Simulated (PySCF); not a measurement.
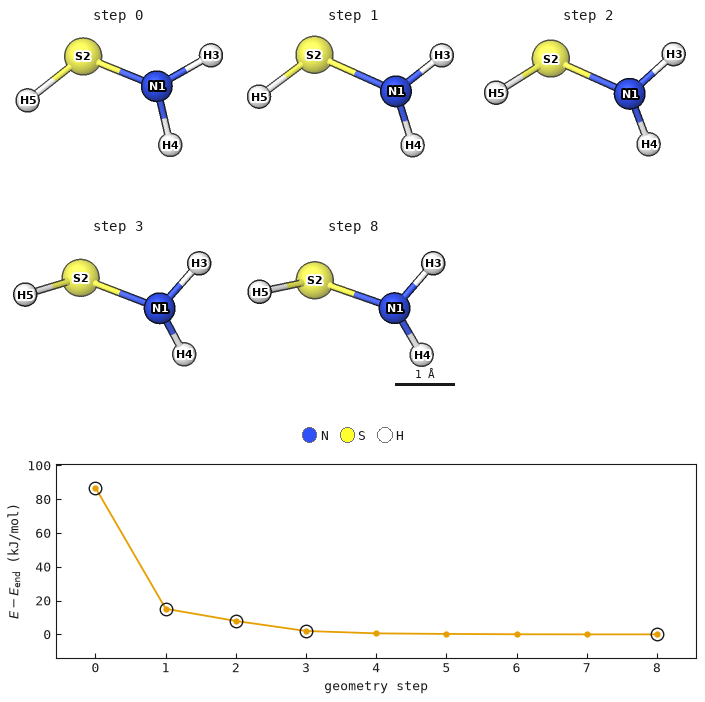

Frames of a relaxation of NH$_{3}$S, marked on the history of the run. A ball-and-stick model, seen face on.

The start comes from MMFF94s. Its atoms were then displaced at random by about 0.03 Å.

Computed with PySCF 2.14.0, density-fitted response routines, PBE0-D3(BJ)/def2-SVP geometry optimisation, gas phase. 

### Describe the path.

The largest move after the best rigid fit is that of H5, 0.39 Å. By element the largest moves are H 0.39 Å, S 0.30 Å, N 0.20 Å. Among the contacts that change: N1–S2 1.565 → 1.714 Å, N1–H4 1.091 → 1.017 Å, N1–H3 1.081 → 1.017 Å, S2–H5 1.338 → 1.356 Å. Bond angles that change, for instance: H3–N1–H4 102.5° → 109.4°, S2–N1–H3 116.8° → 110.8°, S2–N1–H4 107.7° → 110.8°. Among other motions, groups turn about N1–S2 by about 50°. The energy falls by 86.8 kJ/mol in 8 geometry steps. The run took 3.6 s on 1 thread of Arm Neoverse V2, with other jobs on the host. From step 0 to 1: H4 moves most (0.12 Å), energy −71.7 kJ/mol. From step 1 to 2: S and H atoms move most (0.10 Å), energy −7.23 kJ/mol. From step 2 to 3: H5 moves most (0.17 Å), energy −5.93 kJ/mol. From step 3 to 8: H5 moves most (0.05 Å), energy −2.00 kJ/mol.

```tsv
step	E − E(0), kJ/mol
0	0.00
1	-71.68
2	-78.91
3	-84.84
4	-86.26
5	-86.59
6	-86.79
7	-86.84
8	-86.85
```
